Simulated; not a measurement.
A series of calculations on TaAlH$_{5}$O$_{3}$F$_{3}$

**1. Relaxation**

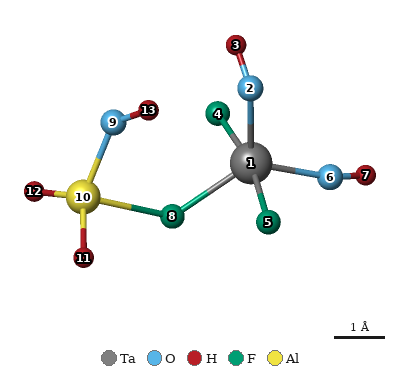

TaAlH5O3F3, before the relaxation. Style: ball-and-stick. Shown at a tilt.

The run was meant to prepare an end point of a later path (reaction) calculation, from a guessed geometry; whether the relaxed structure still is that end point isn't judged here.

These are results of an electronic-structure code, RHF/def2-SVP, not measurements.

Input
```yaml
crystal:
  periodic: [false, false, false]
  atoms:
    - { symbol: Ta, position_ang: [-0.044904, 0.041785, 0.193534] }
    - { symbol: O, position_ang: [1.887519, 0.170683, 0.396976] }
    - { symbol: H, position_ang: [2.361152, 0.273184, 1.213663] }
    - { symbol: F, position_ang: [-0.354571, 0.217908, 2.041665] }
    - { symbol: F, position_ang: [0.10557, -0.480148, -1.600618] }
    - { symbol: O, position_ang: [-0.877716, 1.631154, -0.193462] }
    - { symbol: H, position_ang: [-1.296854, 2.474528, -0.119295] }
    - { symbol: F, position_ang: [-0.957856, -1.671954, 0.404589] }
    - { symbol: O, position_ang: [1.517216, -2.568536, 1.178042] }
    - { symbol: Al, position_ang: [0.06604, -3.45673, 0.856655] }
    - { symbol: H, position_ang: [-0.091688, -4.170252, -0.544642] }
    - { symbol: H, position_ang: [-0.706473, -3.933295, 2.145198] }
    - { symbol: H, position_ang: [2.108464, -2.035527, 0.627894] }
basis:
  gaussian: { orbitals: def2-SVP }
hamiltonian:
  xc: hf
relax:
  f_tol: 0.03
  max_steps: 50
```

Launched with:
```bash
dft run input.yaml --threads 4 --pin off --max-ram 5120MiB --backend cpu --events-out ev --progress --plain --runs-dir out
```

Q: Predict the outcome.

A: After 15 accepted moves (21 points after the start) the energy has fallen by 175.7 kJ/mol. Largest force component: 2.4 eV/Å at the start, 0.016 eV/Å at the end. The line search rejected the trial steps at points 9, 13, 14, 15, 17, 20 of the run, counted from 0. The largest move after the best rigid fit is that of H3, 1.10 Å. By element the largest moves are H 1.10 Å, O 0.72 Å, F 0.56 Å, Al 0.53 Å, Ta 0.50 Å. Among the contacts that change: Ta1–O9 3.197 → 2.134 Å, F8–Al10 2.107 → 1.828 Å, Ta1–H13 3.023 → 2.799 Å, Ta1–F8 1.953 → 2.114 Å. New bonds form, among them: Ta1–O9 (3.20 → 2.13 Å). Bond angles that change, for instance: Ta1–O2–H3 126.3° → 173.1°, O2–Ta1–F8 120.7° → 162.4°, O6–Ta1–F8 124.8° → 93.5°. Among other motions, torsion angles change about O9–Al10 by about 110°.

The structure at the end:

```xyz
13

Ta    0.3598   -0.1668    0.4057
O     2.0015    0.6596    0.6016
H     2.7797    1.1684    0.7418
F    -0.0650   -0.1745    2.2531
F     0.6029   -0.6470   -1.4126
O    -0.7998    1.2218    0.0146
H    -1.5364    1.7667   -0.2001
F    -1.1610   -1.6331    0.3269
O     1.1012   -2.1308    0.7901
Al   -0.3830   -3.2497    0.6791
H    -0.3520   -4.1553   -0.6085
H    -0.8377   -3.7959    2.0837
H     2.0057   -2.3706    0.9248
```

After the run, drawn alike:

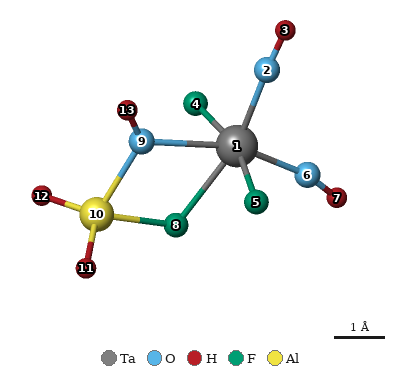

Limits of the set-up: Hartree-Fock leaves out electron correlation.

**2. Relaxation**

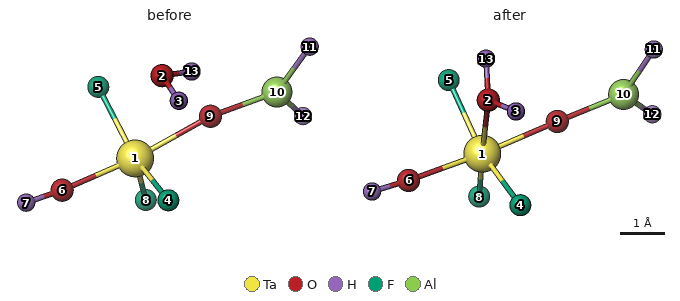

The structure of TaAlH₅O₃F₃ before (left) and after (right) a relaxation, at one scale.

Style: ball-and-stick. Shown from a free direction.

The run was meant to prepare an end point of a later path (reaction) calculation, from a guessed geometry; whether the relaxed structure still is that end point isn't judged here.

These are results of an electronic-structure code, RHF/def2-SVP, not measurements. Set-up: no spin polarisation; force threshold 0.03 eV/Å; at most 50 steps.

Q: Summarise the run.

A: The atom that moves furthest after the best rigid fit is H13 (1.11 Å). Largest moves by element: H 1.11 Å, O 0.76 Å, F 0.30 Å, Ta 0.26 Å, Al 0.18 Å. Among the contacts that change: Ta1–O2 3.205 → 2.301 Å, Ta1–H3 3.567 → 2.881 Å, Ta1–H13 2.985 → 2.881 Å, Ta1–O9 1.975 → 1.913 Å. New bonds form, among them: Ta1–O2 (3.20 → 2.30 Å). Among the angles between lasting bonds that change: Ta1–O9–Al10 162.2° → 176.5°, F4–Ta1–F5 141.0° → 152.2°, O6–Ta1–O9 167.5° → 173.5°. Over 14 accepted moves (16 points after the start) the energy falls by 18.4 kcal/mol. Largest force component: 1.3 eV/Å at the start, 0.0057 eV/Å at the end. The line search rejected the trial steps at points 7, 10 of the run, counted from 0. The forces were under the threshold at step 13 (counted from 0), but the run went on from there. The run took 48 s on 4 threads of Arm Neoverse V2, on a shared host, peak memory 0.48 GiB.

Limits of the set-up: the start holds two separate molecules, 2.2 Å apart at their closest, whose relative position is a soft coordinate and is computed without a dispersion correction; Hartree-Fock leaves out electron correlation.

**3. Path**

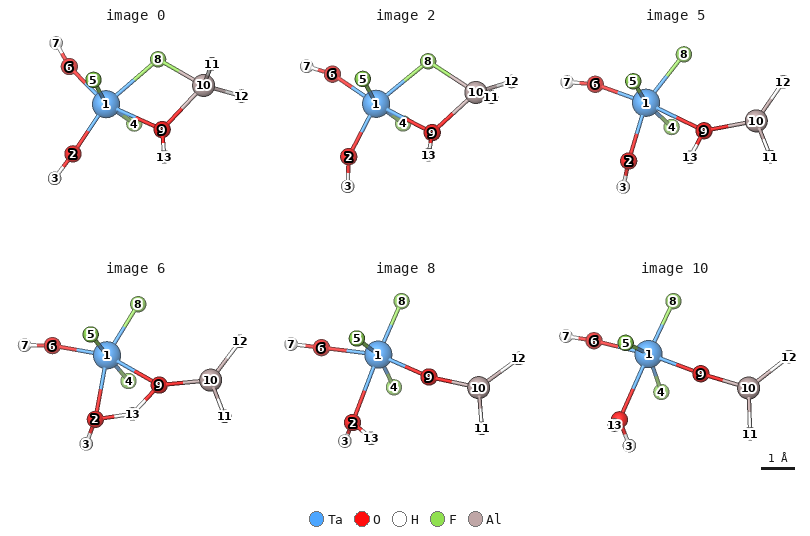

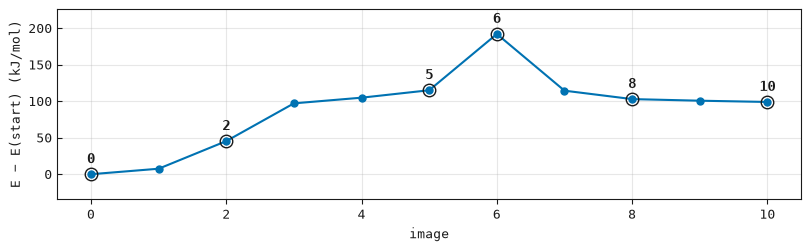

NEB run on TaAlH₅O₃F₃. Images are numbered from 0 (start) to 10 (end). The picture is a ball-and-stick view, seen from a free direction.

Theory: RHF/def2-SVP. Settings: 9 movable images; climbing image; force threshold 0.05 eV/Å; iteration limit 57; starting path through a guess of the saddle point.

Read off the barrier and say what moves.

The highest point, image 6, lies 192.1 kJ/mol above the start and 93.1 kJ/mol above the end; the end is at +99.0 kJ/mol relative to the start. Breaking: F8–Al10 (1.83 → 3.79 at the top → 4.10 Å), O9–H13 (0.95 → 1.21 at the top → 3.17 Å). Forming: O2–H13 (3.05 → 1.20 at the top → 0.95 Å). The band converged in 30 iterations. The largest component of the band force went from 44 to 0.043 eV/Å. The climbing image converged on the top of the path. Its vibrational analysis gives one imaginary mode (1604i cm⁻¹), as a transition state must have.

Limits of the set-up: Hartree-Fock leaves out electron correlation.
